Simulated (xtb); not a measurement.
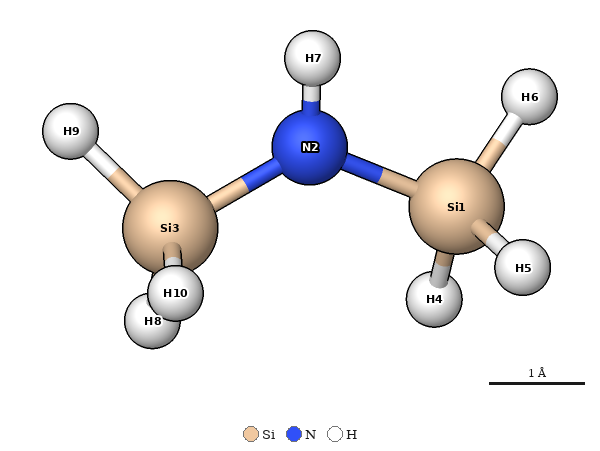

Figure 1. The structure as given in the input (ball-and-stick view, seen at a tilt; atoms are numbered from 1 in the order of the input). Bond lengths as drawn: H–N 1.01 Å, H–Si 1.46 to 1.47 Å and N–Si 1.73 Å.

## Geometry relaxation, with input and output: Si₂NH₇ (part 1 of 4)

Si₂NH₇, SMILES [SiH3]N[SiH3], computed with GFN2-xTB, ALPB solvent octanol (xtb 6.7.1).

The geometry comes from this level: GFN2-xTB.

Input file (struc.xyz):
```
10

Si    -1.01847000     0.76201000    -0.92235000
N     -0.12786000     0.32686000     0.49793000
Si     1.03134000    -0.94059000     0.72171000
H     -1.56208000    -0.47348000    -1.47935000
H     -0.17179000     1.42766000    -1.92107000
H     -2.06498000     1.67698000    -0.46556000
H     -0.07534000     1.05776000     1.18946000
H      0.45864000    -2.14938000     0.13605000
H      1.21660000    -1.05343000     2.16857000
H      2.31394000    -0.63439000     0.07462000
```

Command:
```bash
xtb struc.xyz -o vtight --gfn 2 -c 0 --uhf 0 --alpb octanol > struc.out 2> xtb.err
```

What the program printed:
```
* xtb version 6.7.1
   ID    Z sym.   atoms
    1   14 Si     1, 3
    2    7 N      2
    3    1 H      4-10

           -------------------------------------------------
          |                Calculation Setup                |
           -------------------------------------------------

          program call               : xtb struc.xyz -o vtight --gfn 2 -c 0 --uhf 0 --alpb octanol
          coordinate file            : struc.xyz
          omp threads                :                     1

           -------------------------------------------------
          |                 G F N 2 - x T B                 |
           -------------------------------------------------

      * Hamiltonian:
        H0-scaling (s, p, d)           1.850000    2.230000    2.230000
        zeta-weighting                 0.500000
      * Dispersion:
        s8                             2.700000
        a1                             0.520000
        a2                             5.000000
        s9                             5.000000
      * Repulsion:
        kExp                           1.500000    1.000000
        rExp                           1.000000
      * Coulomb:
        alpha                          2.000000
        third order                    shell-resolved
        anisotropic                    true
        a3                             3.000000
        a5                             4.000000
        cn-shift                       1.200000
        cn-exp                         4.000000
        max-rad                        5.000000

      * Solvation model:               ALPB
        Solvent                        octanol
        Parameter file                 internal GFN2-xTB/ALPB
        Dielectric constant                9.8629E+00
        Reference state                gsolv [1 M gas/solution]
        Free energy shift                  2.3397E-03 Eh       1.4682E+00 kcal/mol
        Temperature                        2.9815E+02 K
        Density                            8.3000E-01 kg/L
        Solvent mass                       1.3023E+02 g/mol
        Interaction kernel             P16
        Born radius scaling (c1)           1.5898E+00
        Born radii integrator          GBOBC
        Born offset                        0.0000E+00 a0       0.0000E+00 AA
        H-bond correction              true
        Ion screening                  false
        Surface tension                    1.0000E-05 Eh       1.5569E+01 dyn/cm
        Grid points                               230 per atom

          ...................................................
          :                      SETUP                      :
          :.................................................:
          :  # basis functions                  31          :
          :  # atomic orbitals                  29          :
          :  # shells                           15          :
          :  # electrons                        20          :
          :  max. iterations                   250          :
          :  Hamiltonian                  GFN2-xTB          :
          :  restarted?                      false          :
          :  GBSA solvation                   true          :
          :  PC potential                    false          :
          :  electronic temp.          300.0000000     K    :
          :  accuracy                    1.0000000          :
          :  -> integral cutoff          0.2500000E+02      :
          :  -> integral neglect         0.1000000E-07      :
          :  -> SCF convergence          0.1000000E-05 Eh   :
          :  -> wf. convergence          0.1000000E-03 e    :
          :  Broyden damping             0.4000000          :
          :  net charge                          0          :
          :  unpaired electrons                  0          :
          ...................................................

 iter      E             dE          RMSdq      gap      omega  full diag
   1    -10.0160936 -0.100161E+02  0.595E+00    5.38       0.0  T
   2    -10.0992098 -0.831162E-01  0.289E+00    4.86       1.0  T
   3    -10.1026876 -0.347774E-02  0.188E+00    5.17       1.0  T
   4    -10.1031335 -0.445900E-03  0.108E+00    5.07       1.0  T
   5    -10.1031656 -0.321743E-04  0.346E-01    5.09       1.0  T
   6    -10.1032729 -0.107275E-03  0.112E-01    5.03       1.0  T
   7    -10.1032826 -0.968734E-05  0.717E-02    5.07       1.0  T
   8    -10.1032953 -0.126617E-04  0.256E-02    5.04       1.2  T
   9    -10.1032970 -0.171721E-05  0.151E-02    5.05       2.1  T
  10    -10.1032977 -0.675226E-06  0.238E-03    5.05      13.3  T
  11    -10.1032977 -0.180481E-07  0.521E-04    5.05      60.7  T
  12    -10.1032977 -0.481672E-09  0.898E-05    5.05     352.3  T

   *** convergence criteria satisfied after 12 iterations ***

         #    Occupation            Energy/Eh            Energy/eV
      -------------------------------------------------------------
         1        2.0000           -0.7383734             -20.0922
       ...           ...                  ...                  ...
         4        2.0000           -0.4801184             -13.0647
         5        2.0000           -0.4467757             -12.1574
         6        2.0000           -0.4434778             -12.0676
         7        2.0000           -0.4308427             -11.7238
         8        2.0000           -0.4289490             -11.6723
         9        2.0000           -0.4261911             -11.5973
        10        2.0000           -0.3843246             -10.4580 (HOMO)
        11                         -0.1987698              -5.4088 (LUMO)
        12                         -0.1805666              -4.9135
        13                         -0.1699675              -4.6251
        14                         -0.1676949              -4.5632
        15                         -0.1530290              -4.1641
       ...                                ...                  ...
        29                          0.7894894              21.4831
      -------------------------------------------------------------
                  HL-Gap            0.1855547 Eh            5.0492 eV
             Fermi-level           -0.2915472 Eh           -7.9334 eV

 SCC (total)                   0 d,  0 h,  0 min,  0.011 sec
 SCC setup                      ...        0 min,  0.000 sec (  3.622%)
 Dispersion                     ...        0 min,  0.000 sec (  0.692%)
 classical contributions        ...        0 min,  0.000 sec (  0.179%)
 integral evaluation            ...        0 min,  0.002 sec ( 14.940%)
 iterations                     ...        0 min,  0.005 sec ( 48.518%)
 molecular gradient             ...        0 min,  0.003 sec ( 30.521%)
 printout                       ...        0 min,  0.000 sec (  1.238%)

         :::::::::::::::::::::::::::::::::::::::::::::::::::::
         ::                     SUMMARY                     ::
         :::::::::::::::::::::::::::::::::::::::::::::::::::::
         :: total energy              -9.999214383065 Eh    ::
         :: total w/o Gsasa/hb        -9.994519656704 Eh    ::
         :: gradient norm              0.003621155706 Eh/a0 ::
         :: HOMO-LUMO gap              5.049201135388 eV    ::
         ::.................................................::
         :: SCC energy               -10.103294113148 Eh    ::
         :: -> isotropic ES            0.037655516706 Eh    ::
         :: -> anisotropic ES          0.006709538562 Eh    ::
         :: -> anisotropic XC          0.004319733095 Eh    ::
         :: -> dispersion             -0.006167748124 Eh    ::
         :: -> Gsolv                  -0.004578832504 Eh    ::
         ::    -> Gelec                0.000115893858 Eh    ::
         ::    -> Gsasa               -0.003427166595 Eh    ::
         ::    -> Ghb                 -0.003607229142 Eh    ::
         ::    -> Gshift               0.002339669376 Eh    ::
         :: repulsion energy           0.104079730083 Eh    ::
         :: add. restraining           0.000000000000 Eh    ::
         :: total charge               0.000000000000 e     ::
         :::::::::::::::::::::::::::::::::::::::::::::::::::::

      -----------------------------------------------------------
     |                   =====================                   |
     |                        A N C O P T                        |
     |                   =====================                   |
     |               Approximate Normal Coordinate               |
     |                Rational Function Optimizer                |
      -----------------------------------------------------------
      -----------------------------------------------------------
     |                   =====================                   |
     |                        A N C O P T                        |
     |                   =====================                   |
     |               Approximate Normal Coordinate               |
     |                Rational Function Optimizer                |
      -----------------------------------------------------------

          ...................................................
          :                      SETUP                      :
          :.................................................:
          :   optimization level         verytight          :
          :   max. optcycles                   200          :
          :   ANC micro-cycles                  20          :
          :   degrees of freedom                24          :
          :.................................................:
          :   RF solver                   davidson          :
          :   write xtbopt.log                true          :
          :   linear?                        false          :
          :   energy convergence         0.1000000E-06 Eh   :
          :   grad. convergence          0.2000000E-03 Eh/α :
          :   maxmium RF displ.          1.0000000          :
          :   Hlow (freq-cutoff)         0.1000000E-01      :
          :   Hmax (freq-cutoff)         5.0000000          :
          :   S6 in model hess.         20.0000000          :
          ...................................................

generating ANC from exact Hessian ...
Using Lindh-Hessian (1995)
 Shifting diagonal of input Hessian by    8.0579176368688905E-003
 Lowest  eigenvalues of input Hessian
    0.000000    0.000000    0.000000    0.000000    0.000000    0.000000
    0.010000    0.012352    0.016307    0.026790    0.027603    0.027631
    0.028500    0.034482    0.036868    0.038185    0.041555    0.043943
 Highest eigenvalues
    0.602126    0.644151    0.658845    0.673260    1.354555    1.532115

........................................................................
.............................. CYCLE    1 ..............................
........................................................................

 iter      E             dE          RMSdq      gap      omega  full diag
   1    -10.1032977 -0.101033E+02  0.833E-05    5.05       0.0  T
   2    -10.1032977 -0.844658E-11  0.370E-05    5.05     853.6  T
   3    -10.1032977 -0.849099E-12  0.176E-05    5.05    1793.3  T
     SCC iter.                  ...        0 min,  0.002 sec
     gradient                   ...        0 min,  0.003 sec
 * total energy  :    -9.9992144 Eh     change       -0.8157031E-11 Eh
   gradient norm :     0.0036211 Eh/α   predicted     0.0000000E+00 (-100.00%)
   displ. norm   :     0.0256535 α      lambda       -0.4825191E-04
   maximum displ.:     0.0164164 α      in ANC's #8, #4, #13, ...

........................................................................
.............................. CYCLE    2 ..............................
........................................................................

 iter      E             dE          RMSdq      gap      omega  full diag
   1    -10.1025232 -0.101025E+02  0.778E-02    5.07       0.0  T
   2    -10.1025236 -0.434858E-06  0.501E-02    5.07       1.0  T
   3    -10.1025237 -0.429618E-07  0.117E-02    5.07       2.7  T
   4    -10.1025237 -0.766673E-07  0.570E-03    5.07       5.5  T
   5    -10.1025237  0.817330E-09  0.331E-03    5.07       9.6  T
   6    -10.1025237 -0.521021E-08  0.422E-04    5.07      75.0  T
   7    -10.1025237 -0.673648E-10  0.136E-04    5.07     232.9  T
     SCC iter.                  ...        0 min,  0.002 sec
     gradient                   ...        0 min,  0.001 sec
 * total energy  :    -9.9992463 Eh     change       -0.3194362E-04 Eh
   gradient norm :     0.0011924 Eh/α   predicted    -0.2414179E-04 ( -24.42%)
   displ. norm   :     0.0324712 α      lambda       -0.1305044E-04
   maximum displ.:     0.0220973 α      in ANC's #2, #8, #13, ...

........................................................................
.............................. CYCLE    3 ..............................
........................................................................

 iter      E             dE          RMSdq      gap      omega  full diag
   1    -10.1019304 -0.101019E+02  0.689E-02    5.08       0.0  T
   2    -10.1019307 -0.279313E-06  0.458E-02    5.08       1.0  T
   3    -10.1019307 -0.411196E-07  0.806E-03    5.08       3.9  T
   4    -10.1019307 -0.439861E-07  0.381E-03    5.08       8.3  T
   5    -10.1019307  0.323015E-09  0.223E-03    5.08      14.2  T
   6    -10.1019307 -0.251276E-08  0.329E-04    5.08      96.0  T
   7    -10.1019307 -0.300986E-10  0.125E-04    5.08     252.5  T
     SCC iter.                  ...        0 min,  0.002 sec
     gradient                   ...        0 min,  0.001 sec
 * total energy  :    -9.9992560 Eh     change       -0.9704630E-05 Eh
   gradient norm :     0.0010745 Eh/α   predicted    -0.6529938E-05 ( -32.71%)
   displ. norm   :     0.0275686 α      lambda       -0.5189298E-05
   maximum displ.:     0.0220694 α      in ANC's #2, #5, #9, ...

........................................................................
.............................. CYCLE    4 ..............................
........................................................................

 iter      E             dE          RMSdq      gap      omega  full diag
   1    -10.1020717 -0.101021E+02  0.303E-02    5.08       0.0  T
   2    -10.1020717 -0.247816E-07  0.205E-02    5.08       1.5  T
   3    -10.1020717 -0.175544E-07  0.218E-03    5.08      14.5  T
   4    -10.1020717 -0.691829E-09  0.978E-04    5.08      32.4  T
   5    -10.1020717 -0.566898E-09  0.332E-04    5.08      95.1  T
     SCC iter.                  ...        0 min,  0.001 sec
     gradient                   ...        0 min,  0.002 sec
 * total energy  :    -9.9992629 Eh     change       -0.6868852E-05 Eh
   gradient norm :     0.0008446 Eh/α   predicted    -0.2597449E-05 ( -62.19%)
   displ. norm   :     0.0728336 α      lambda       -0.1091030E-04
   maximum displ.:     0.0601513 α      in ANC's #2, #5, #9, ...

........................................................................
.............................. CYCLE    5 ..............................
........................................................................

 iter      E             dE          RMSdq      gap      omega  full diag
   1    -10.1024219 -0.101024E+02  0.691E-02    5.08       0.0  T
   2    -10.1024220 -0.133082E-06  0.468E-02    5.08       1.0  T
   3    -10.1024221 -0.939057E-07  0.490E-03    5.08       6.4  T
   4    -10.1024221 -0.351503E-08  0.216E-03    5.08      14.6  T
   5    -10.1024221 -0.179656E-08  0.855E-04    5.08      37.0  T
   6    -10.1024221 -0.308527E-09  0.392E-04    5.08      80.7  T
     SCC iter.                  ...        0 min,  0.002 sec
     gradient                   ...        0 min,  0.002 sec
 * total energy  :    -9.9992744 Eh     change       -0.1147363E-04 Eh
   gradient norm :     0.0003414 Eh/α   predicted    -0.5467503E-05 ( -52.35%)
   displ. norm   :     0.0513640 α      lambda       -0.4141700E-05
   maximum displ.:     0.0463251 α      in ANC's #2, #5, #9, ...
```

The xtb run behind this (10 atoms in its input) needed 0.14 s (wall time) on one thread of AMD EPYC 7R43 (Zen 3). The host was shared with other jobs.
